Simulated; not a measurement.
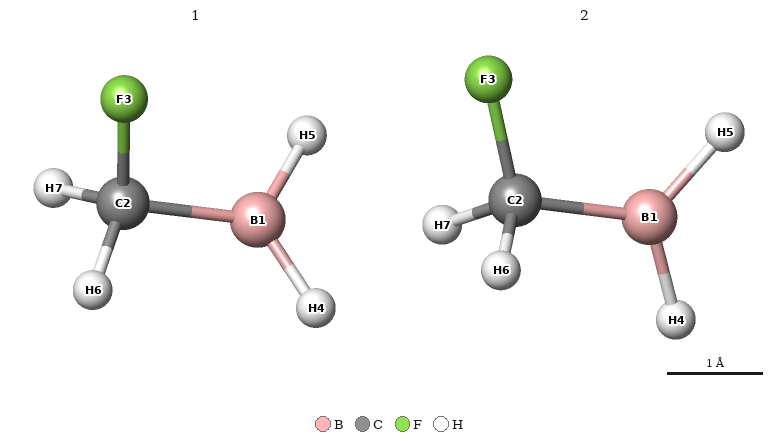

Two geometries of CH$_{4}$BF, drawn at one scale. One is the start of a relaxation, the other its converged end. A ball-and-stick model, seen at a tilt.

Computed with an electronic-structure code, RKS r2SCAN-D4/6-31G*. (no spin polarisation; force threshold 0.015 eV/Å; at most 40 steps)

> Which geometry has the lower energy?

Structure 2 is the relaxed one. The run was meant to prepare an end point of a later path (torsion) calculation, from a guessed geometry; whether the relaxed structure still is that end point isn't judged here. Over 8 geometry steps the energy falls by 43.2 kJ/mol. Largest force component: 2.5 eV/Å at the start, 0.0087 eV/Å at the end. H4 moves most after the best rigid fit: 0.73 Å. Largest moves by element: H 0.73 Å, F 0.45 Å, B 0.06 Å, C 0.05 Å. Near-neighbour distances that change, for instance: B1–H4 1.126 → 1.199 Å, B1–H5 1.236 → 1.195 Å, C2–H7 1.133 → 1.106 Å, C2–F3 1.373 → 1.396 Å. Bond angles that change, for instance: B1–C2–F3 107.4° → 115.4°, C2–B1–H4 122.8° → 117.3°, H4–B1–H5 116.6° → 120.5°. Among other motions, groups turn about B1–C2 by about 60°. The run took 10 s on 1 thread of Intel(R) Xeon(R) 6975P-C (Granite Rapids), with other jobs on the host, peak memory 0.14 GiB.
